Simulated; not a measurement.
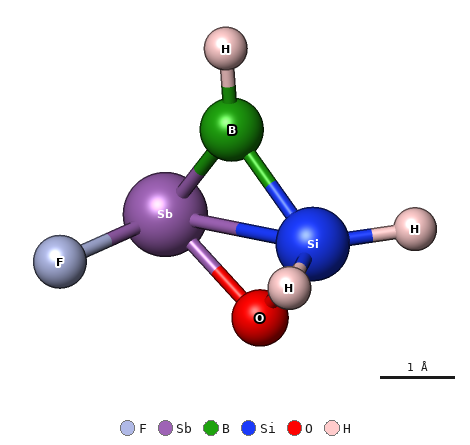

Fig. 1: The input geometry (ball-and-stick view, seen at a tilt). Sticks mark near contacts.

## BSiSbH₃OF: geometry relaxation

- system: BSiSbH₃OF
- method: RKS B3LYP-D4/def2-SVP

It belongs to a series of runs on one base structure; here: end point A relaxed.

## Input
```yaml
crystal:
  periodic: [false, false, false]
  atoms:
    - { symbol: F, position_ang: [-2.3824, -0.2187, 1.036] }
    - { symbol: Sb, position_ang: [-1.5247, 1.1521, -0.1586] }
    - { symbol: B, position_ang: [0.4201, 0.7731, 0.8113] }
    - { symbol: Si, position_ang: [0.7395, -0.5343, -0.5892] }
    - { symbol: O, position_ang: [-0.8334, -0.3121, -1.3969] }
    - { symbol: H, position_ang: [1.0644, 1.1775, 1.7556] }
    - { symbol: H, position_ang: [1.8152, -0.205, -1.4685] }
    - { symbol: H, position_ang: [0.7935, -1.8897, -0.0454] }
basis:
  gaussian: { orbitals: def2-SVP }
hamiltonian:
  xc: b3lyp
  dispersion: d4
relax:
  f_tol: 0.02
  max_steps: 50
```

Machine: 2 threads of AMD EPYC (Zen 5), 16 GiB of memory available, shared host.

Run as:
```bash
dft run input.yaml --threads 2 --pin off --max-ram 3072MiB --backend cpu --events-out ev --progress --plain --runs-dir out
```

## Output
```
The last accepted step is kept in [file] (removed where the run ends without a failure and the disk answers)
Engine: dft, x86_64-unknown-linux-gnu
Functional definition: B3LYP
  parameter a0 = 0.2
  parameter ax = 0.72
  parameter ac = 0.81
  exchange = (1 - a0 - ax)*slater_x + ax*b88_x + a0*exact_x
  correlation = (1 - ac)*vwn_rpa_c + ac*lyp_c
1138 factors; integrals over basis functions are off by at most 2.9e-4 eV
mean field evaluation 1: about -19891.5914 eV, gradient 6.5e1 eV
mean field evaluation 2: about -19812.4751 eV, gradient 1.8e2 eV
mean field evaluation 4: about -19899.3054 eV, gradient 1.7e1 eV
mean field evaluation 8: about -19899.8229 eV, gradient 3.5e-1 eV
mean field evaluation 16: about -19899.8232 eV, gradient 4.5e-5 eV
mean field -19899.82322665 eV, -731.3050149946 hartree, gradient 4.5e-5 eV, S^2 0.000000; 0 other end points of the search recorded, 0 dependent functions left out
the calculation of the forces begins
reference -19899.82347184 eV, -731.3050240052 hartree; 31, 31 occupied and 70, 70 virtual orbitals, 1138 factors
relax step   1: F+E_penalty+E_count = -19900.21223441 eV  Δ(F+E_penalty+E_count) = +0.000e0 eV  max|allowed force component| = 2.141e0 eV/Å  Δτ_max = 0.0000 Å  (29 SCF iters, accepted)
these checks for a lower state are left out or cut short: starts, cluster_reference, orbital_swaps, neighbouring_geometries, increment
1138 factors; integrals over basis functions are off by at most 3.4e-4 eV
mean field -19900.10659247 eV, -731.3154284964 hartree, gradient 1.2e-5 eV, S^2 0.000000; 0 other end points of the search recorded, 0 dependent functions left out
[... from here on the field's lines of each further geometry are left out, up to the last ...]
relax step   2: F+E_penalty+E_count = -19900.48700077 eV  Δ(F+E_penalty+E_count) = -2.748e-1 eV  max|allowed force component| = 1.902e0 eV/Å  Δτ_max = 0.1782 Å  (38 SCF iters, accepted)
relax step   3: F+E_penalty+E_count = -19900.62391377 eV  Δ(F+E_penalty+E_count) = -1.369e-1 eV  max|allowed force component| = 4.341e-1 eV/Å  Δτ_max = 0.2000 Å  (34 SCF iters, accepted)
relax step   4: F+E_penalty+E_count = -19900.65154379 eV  Δ(F+E_penalty+E_count) = -2.763e-2 eV  max|allowed force component| = 2.087e-1 eV/Å  Δτ_max = 0.0647 Å  (33 SCF iters, accepted)
relax step   5: F+E_penalty+E_count = -19900.65717823 eV  Δ(F+E_penalty+E_count) = -5.634e-3 eV  max|allowed force component| = 7.747e-2 eV/Å  Δτ_max = 0.0488 Å  (34 SCF iters, accepted)
relax step   6: F+E_penalty+E_count = -19900.66439160 eV  Δ(F+E_penalty+E_count) = -7.213e-3 eV  max|allowed force component| = 1.962e-1 eV/Å  Δτ_max = 0.1278 Å  (33 SCF iters, accepted)
relax step   7: F+E_penalty+E_count = -19900.67559530 eV  Δ(F+E_penalty+E_count) = -1.120e-2 eV  max|allowed force component| = 3.449e-1 eV/Å  Δτ_max = 0.1948 Å  (33 SCF iters, accepted)
relax step   8: F+E_penalty+E_count = -19900.70970252 eV  Δ(F+E_penalty+E_count) = -3.411e-2 eV  max|allowed force component| = 3.970e-1 eV/Å  Δτ_max = 0.1952 Å  (33 SCF iters, accepted)
relax step   9: F+E_penalty+E_count = -19900.78879591 eV  Δ(F+E_penalty+E_count) = -7.909e-2 eV  max|allowed force component| = 6.223e-1 eV/Å  Δτ_max = 0.1952 Å  (33 SCF iters, accepted)
relax step  10: F+E_penalty+E_count = -19900.86967885 eV  Δ(F+E_penalty+E_count) = -8.088e-2 eV  max|allowed force component| = 5.015e-1 eV/Å  Δτ_max = 0.0712 Å  (32 SCF iters, accepted)
relax step  11: F+E_penalty+E_count = -19901.08359439 eV  Δ(F+E_penalty+E_count) = -2.139e-1 eV  max|allowed force component| = 7.298e-1 eV/Å  Δτ_max = 0.1970 Å  (38 SCF iters, accepted)
relax step  12: F+E_penalty+E_count = -19901.14144555 eV  Δ(F+E_penalty+E_count) = -5.785e-2 eV  max|allowed force component| = 4.162e-1 eV/Å  Δτ_max = 0.1504 Å  (34 SCF iters, accepted)
relax step  13: F+E_penalty+E_count = -19901.15517951 eV  Δ(F+E_penalty+E_count) = -1.373e-2 eV  max|allowed force component| = 2.967e-1 eV/Å  Δτ_max = 0.0790 Å  (33 SCF iters, accepted)
relax step  14: F+E_penalty+E_count = -19901.15062595 eV  Δ(F+E_penalty+E_count) = +4.554e-3 eV  max|allowed force component| = 5.734e-1 eV/Å  Δτ_max = 0.0807 Å  (34 SCF iters, rejected (line search))
relax step  15: F+E_penalty+E_count = -19901.16314712 eV  Δ(F+E_penalty+E_count) = -7.968e-3 eV  max|allowed force component| = 5.784e-2 eV/Å  Δτ_max = 0.0347 Å  (34 SCF iters, accepted)
relax step  16: F+E_penalty+E_count = -19901.16367879 eV  Δ(F+E_penalty+E_count) = -5.317e-4 eV  max|allowed force component| = 5.500e-2 eV/Å  Δτ_max = 0.0077 Å  (35 SCF iters, accepted)
the calculation of the forces begins
reference -19900.76746338 eV, -731.3397150544 hartree; 31, 31 occupied and 70, 70 virtual orbitals, 1138 factors
relax step  17: F+E_penalty+E_count = -19901.16384450 eV  Δ(F+E_penalty+E_count) = -1.657e-4 eV  max|allowed force component| = 1.453e-2 eV/Å  Δτ_max = 0.0058 Å  (28 SCF iters, accepted)
```

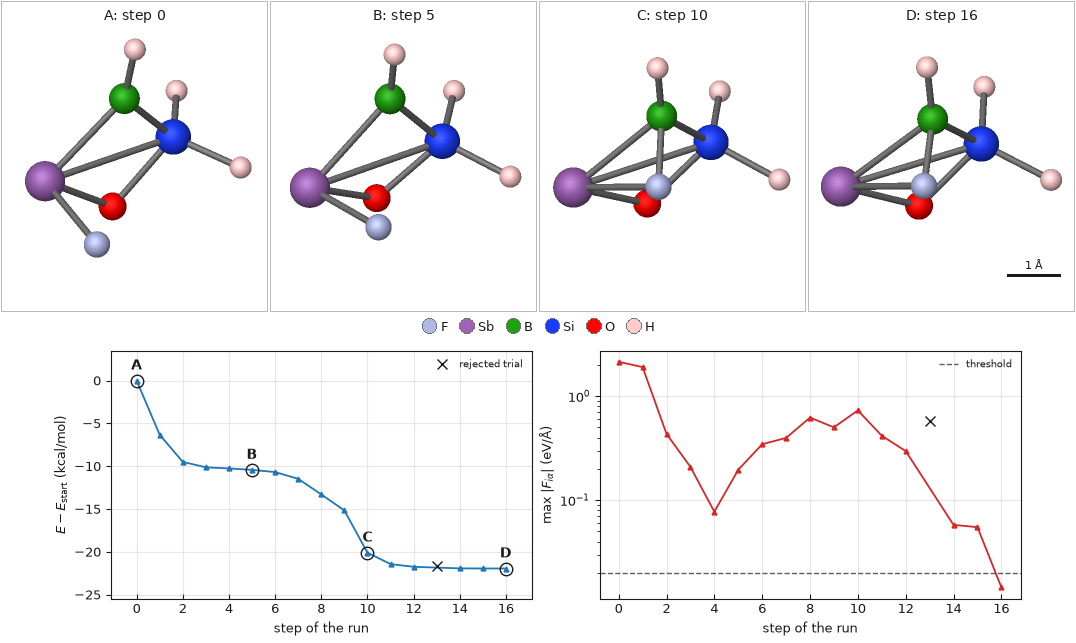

Fig. 2: Frames of the relaxation (ball-and-stick view, seen at a tilt) above the curves, on which the letters mark them (the first geometry is step 0 here and step 1 in the log).

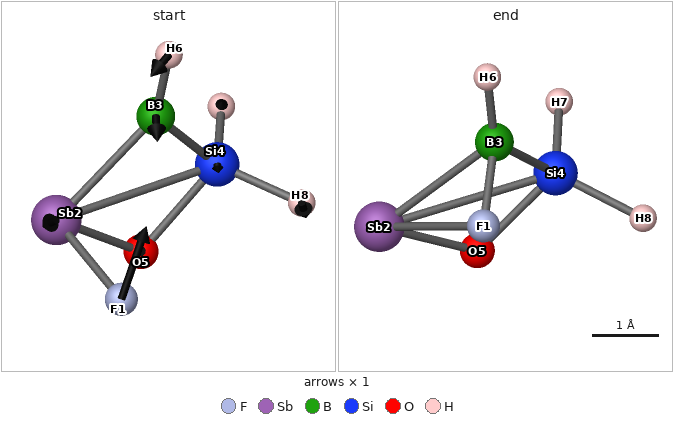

Fig. 3: Before (left) and after (right) the relaxation, at one scale (ball-and-stick view, seen at a tilt). The black arrows give the displacements, at true length. The atom that moves furthest after the best rigid fit is F1 (1.18 Å). By element the largest moves are F 1.18 Å, H 0.48 Å, B 0.47 Å, Sb 0.41 Å, Si 0.15 Å, O 0.12 Å. Distances before and after: F1–B3 2.981 → 1.496 Å, F1–Sb2 2.010 → 2.318 Å, Sb2–B3 2.206 → 2.359 Å, B3–Si4 1.942 → 2.027 Å. New bonds form: F1–B3 (2.98 → 1.50 Å). Among the angles that change: F1–Sb2–B3 89.9° → 37.3°, F1–Sb2–Si4 91.4° → 64.9°, Sb2–B3–H6 138.9° → 127.1°. Over 16 geometry steps the energy falls by 21.9 kcal/mol. The largest force component goes from 2.1 to 0.015 eV/Å. The line search rejected the trial step at point 13 (counted from 0) and went back. (Atoms are counted from 1 in the order of the input.)

```
1138 factors; integrals over basis functions are off by at most 6.1e-4 eV
mean field -19900.76721254 eV, -731.3397058362 hartree, gradient 8.9e-6 eV, S^2 0.000000; 1 other end points of the search recorded, 0 dependent functions left out
the calculation of the forces begins
reference -19900.76746338 eV, -731.3397150544 hartree; 31, 31 occupied and 70, 70 virtual orbitals, 1138 factors
Total energy: -19901.16409534 eV, -731.3542910103 hartree
Atom 0 at    -1.297772     0.087146     1.432689 Å, force    -0.014526    -0.004505     0.006999 eV/Å
Atom 1 at    -1.599108     1.272803    -0.535674 Å, force     0.000871     0.003880    -0.002535 eV/Å
Atom 2 at     0.051549     0.555982     0.989719 Å, force     0.008593    -0.008723    -0.012847 eV/Å
Atom 3 at     0.610625    -0.624482    -0.560037 Å, force    -0.006573     0.008260     0.002304 eV/Å
Atom 4 at    -0.806652    -0.284668    -1.503950 Å, force     0.004348    -0.005429     0.001519 eV/Å
Atom 5 at     0.620684     1.226361     1.808559 Å, force     0.005602     0.007465     0.008498 eV/Å
Atom 6 at     1.825823    -0.184208    -1.313013 Å, force    -0.000199    -0.001907    -0.002637 eV/Å
Atom 7 at     0.687050    -2.106034    -0.373993 Å, force     0.001884     0.000960    -0.001302 eV/Å
Dipole moment:    -0.207699     0.516377    -0.068721 e Å
```

## Trajectory as extended XYZ (Å, eV, eV/Å), 13 of the 17 frames kept, from step=1 to step=17
```
8
Properties=species:S:1:pos:R:3:forces:R:3 step=1 energy=-19900.21223
F    -2.3824   -0.2187    1.0360    0.4766   0.6995  -0.2759
Sb   -1.5247    1.1521   -0.1586   -2.1374  -0.3201  -0.1831
B     0.4201    0.7731    0.8113    1.0971   0.4635   1.2072
Si    0.7395   -0.5343   -0.5892   -2.1412  -0.8029  -0.7873
O    -0.8334   -0.3121   -1.3969    1.7118   0.4883   0.9871
H     1.0644    1.1775    1.7556   -0.3565  -0.0031  -0.1587
H     1.8152   -0.2050   -1.4685    1.0659   0.1190  -0.8361
H     0.7935   -1.8897   -0.0454    0.2836  -0.6442   0.0467
8
Properties=species:S:1:pos:R:3:forces:R:3 step=2 energy=-19900.48700
F    -2.3932   -0.1349    1.1629    0.1266   0.1459  -0.1659
Sb   -1.6991    1.1757   -0.1496    0.7365  -0.7883  -0.0759
B     0.4071    0.7603    0.7859    0.1019   0.6937   0.9038
Si    0.7856   -0.6042   -0.6064   -1.9024   0.5206  -0.5053
O    -0.7468   -0.1789   -1.3681    0.7210  -0.4028   0.2680
H     0.9450    1.2289    1.7620   -0.0786  -0.0465  -0.0869
H     1.9094   -0.2920   -1.5045    0.3278  -0.0096  -0.2525
H     0.8843   -2.0120   -0.1379   -0.0327  -0.1130  -0.0852
8
Properties=species:S:1:pos:R:3:forces:R:3 step=4 energy=-19900.65154
F    -2.1738   -0.2398    1.1259    0.0112  -0.0703   0.0919
Sb   -1.6587    1.1413   -0.1838   -0.0169   0.1147  -0.0320
B     0.3977    0.8252    0.8457    0.0252  -0.0441  -0.1359
Si    0.7018   -0.5771   -0.5948   -0.2087   0.0147  -0.0819
O    -0.7341   -0.1662   -1.4217    0.1895  -0.0488   0.0898
H     0.9329    1.3053    1.8062   -0.0397  -0.0044   0.0409
H     1.8886   -0.3407   -1.4718    0.0530   0.0258   0.0087
H     0.7378   -2.0050   -0.1615   -0.0136   0.0125   0.0184
8
Properties=species:S:1:pos:R:3:forces:R:3 step=5 energy=-19900.65718
F    -2.1277   -0.2398    1.1418    0.0233  -0.0412   0.0523
Sb   -1.6594    1.1431   -0.1916   -0.0164   0.0775  -0.0178
B     0.3910    0.8225    0.8365    0.0335   0.0057  -0.0558
Si    0.6941   -0.5785   -0.6007   -0.0335  -0.0037   0.0084
O    -0.7300   -0.1621   -1.4304    0.0250  -0.0292  -0.0173
H     0.9109    1.2985    1.8081   -0.0398  -0.0144   0.0255
H     1.8944   -0.3371   -1.4625    0.0054  -0.0088   0.0173
H     0.7189   -2.0037   -0.1570    0.0024   0.0142  -0.0125
8
Properties=species:S:1:pos:R:3:forces:R:3 step=6 energy=-19900.66439
F    -2.0034   -0.2399    1.1717    0.0469   0.0331  -0.0196
Sb   -1.6635    1.1502   -0.2136    0.0334  -0.0229   0.0028
B     0.3745    0.8257    0.8215   -0.0095   0.0367   0.0651
Si    0.6754   -0.5787   -0.6073    0.1962  -0.0247   0.0976
O    -0.7282   -0.1540   -1.4537   -0.1759   0.0230  -0.0987
H     0.8553    1.2841    1.8231   -0.0440  -0.0281  -0.0271
H     1.8995   -0.3434   -1.4415   -0.0526  -0.0269   0.0094
H     0.6827   -2.0011   -0.1560    0.0054   0.0098  -0.0295
8
Properties=species:S:1:pos:R:3:forces:R:3 step=8 energy=-19900.70970
F    -1.6250   -0.1782    1.2373    0.1470   0.1028  -0.0310
Sb   -1.6644    1.1750   -0.2881    0.0926  -0.0241  -0.1440
B     0.3008    0.8154    0.8130   -0.1899  -0.1525   0.3970
Si    0.6375   -0.5809   -0.6102    0.3443   0.0679   0.0782
O    -0.7448   -0.1577   -1.5071   -0.2552   0.0527   0.0049
H     0.6774    1.2335    1.8815   -0.0434  -0.0183  -0.2417
H     1.8859   -0.3594   -1.4094   -0.0701  -0.0082  -0.0441
H     0.6248   -2.0048   -0.1726   -0.0254  -0.0204  -0.0192
8
Properties=species:S:1:pos:R:3:forces:R:3 step=9 energy=-19900.78880
F    -1.4431   -0.1144    1.2679    0.2462   0.1147  -0.0027
Sb   -1.6589    1.1901   -0.3323    0.0197   0.0915  -0.3024
B     0.2466    0.7840    0.8301   -0.4122  -0.4226   0.6223
Si    0.6265   -0.5844   -0.6074    0.4433   0.1528   0.0102
O    -0.7570   -0.1730   -1.5227   -0.2515   0.0449   0.0799
H     0.5904    1.2112    1.9066    0.0607   0.0584  -0.3414
H     1.8732   -0.3560   -1.4045   -0.0594  -0.0035  -0.0615
H     0.6146   -2.0147   -0.1934   -0.0469  -0.0363  -0.0046
8
Properties=species:S:1:pos:R:3:forces:R:3 step=10 energy=-19900.86968
F    -1.4257   -0.0881    1.2849    0.4708   0.2536  -0.0617
Sb   -1.6461    1.2071   -0.3628    0.0088   0.0139  -0.1986
B     0.2088    0.7367    0.8677   -0.5015  -0.3457   0.4503
Si    0.6351   -0.5829   -0.6019    0.1863   0.0180   0.0199
O    -0.7653   -0.1931   -1.5165   -0.1117   0.0810   0.0964
H     0.5911    1.2269    1.9023   -0.0110  -0.0270  -0.2703
H     1.8670   -0.3419   -1.4142   -0.0235   0.0511  -0.0207
H     0.6274   -2.0218   -0.2151   -0.0182  -0.0450  -0.0151
8
Properties=species:S:1:pos:R:3:forces:R:3 step=12 energy=-19901.14145
F    -1.2523    0.0010    1.4638    0.0564   0.1830  -0.2629
Sb   -1.6203    1.2774   -0.5352    0.0592  -0.2268   0.0878
B     0.0414    0.5651    0.9834    0.0566   0.1836   0.4162
Si    0.6246   -0.6014   -0.5739   -0.0627  -0.0664   0.0456
O    -0.7781   -0.2358   -1.5363   -0.0331   0.0663   0.0646
H     0.5881    1.2630    1.8220   -0.0898  -0.2252  -0.3219
H     1.8489   -0.2472   -1.3559    0.0035   0.0358   0.0393
H     0.6399   -2.0792   -0.3236    0.0099   0.0496  -0.0687
8
Properties=species:S:1:pos:R:3:forces:R:3 step=13 energy=-19901.15518
F    -1.3023    0.0591    1.4449    0.2967   0.0854  -0.1235
Sb   -1.6273    1.2518   -0.5219    0.0896   0.0077   0.0925
B     0.0551    0.5578    0.9934   -0.1887   0.1197   0.0687
Si    0.6214   -0.6117   -0.5668   -0.1126  -0.0504  -0.0105
O    -0.7818   -0.2513   -1.5269    0.0271  -0.0856   0.0394
H     0.6222    1.2497    1.8084   -0.1227  -0.1514  -0.0908
H     1.8459   -0.2182   -1.3306   -0.0019   0.0287   0.0479
H     0.6590   -2.0943   -0.3563    0.0125   0.0458  -0.0237
8
Properties=species:S:1:pos:R:3:forces:R:3 step=14 energy=-19901.15063 accepted=F
F    -1.2911    0.1013    1.4411   -0.3615  -0.0757   0.2322
Sb   -1.6004    1.2685   -0.5570   -0.0596   0.0472  -0.0681
B     0.0269    0.5603    0.9969    0.5734  -0.0723  -0.1937
Si    0.6004   -0.6242   -0.5564    0.0262  -0.0024   0.0989
O    -0.8151   -0.3015   -1.5112    0.0104   0.0753   0.0158
H     0.6595    1.2054    1.7981   -0.1834   0.0186  -0.0361
H     1.8230   -0.1577   -1.2823   -0.0163  -0.0243  -0.0462
H     0.6891   -2.1092   -0.3849    0.0107   0.0336  -0.0028
8
Properties=species:S:1:pos:R:3:forces:R:3 step=16 energy=-19901.16368
F    -1.2971    0.0843    1.4365   -0.0192  -0.0085   0.0107
Sb   -1.6013    1.2701   -0.5338   -0.0081   0.0072  -0.0162
B     0.0484    0.5568    0.9908    0.0550  -0.0038  -0.0227
Si    0.6113   -0.6228   -0.5608   -0.0135  -0.0050   0.0169
O    -0.8037   -0.2815   -1.5078   -0.0005   0.0026   0.0094
H     0.6217    1.2291    1.8065   -0.0139  -0.0058   0.0015
H     1.8290   -0.1882   -1.3132   -0.0022   0.0053   0.0014
H     0.6837   -2.1050   -0.3740    0.0023   0.0079  -0.0012
8
Properties=species:S:1:pos:R:3:forces:R:3 step=17 energy=-19901.16384
F    -1.2978    0.0871    1.4327   -0.0145  -0.0045   0.0070
Sb   -1.5991    1.2728   -0.5357    0.0009   0.0039  -0.0025
B     0.0515    0.5560    0.9897    0.0086  -0.0087  -0.0128
Si    0.6106   -0.6245   -0.5600   -0.0066   0.0083   0.0023
O    -0.8067   -0.2847   -1.5039    0.0043  -0.0054   0.0015
H     0.6207    1.2264    1.8086    0.0056   0.0075   0.0085
H     1.8258   -0.1842   -1.3130   -0.0002  -0.0019  -0.0026
H     0.6871   -2.1060   -0.3740    0.0019   0.0010  -0.0013
```

## Key numbers

```csv
quantity,value
outcome,converged
total energy,−19901.1641 eV
mean-field energy,−19900.7675 eV
largest force (length of the vector) at the end,0.018 eV/Å
wall time,22 s (CPU time 42 s)
peak memory,0.26 GiB
```
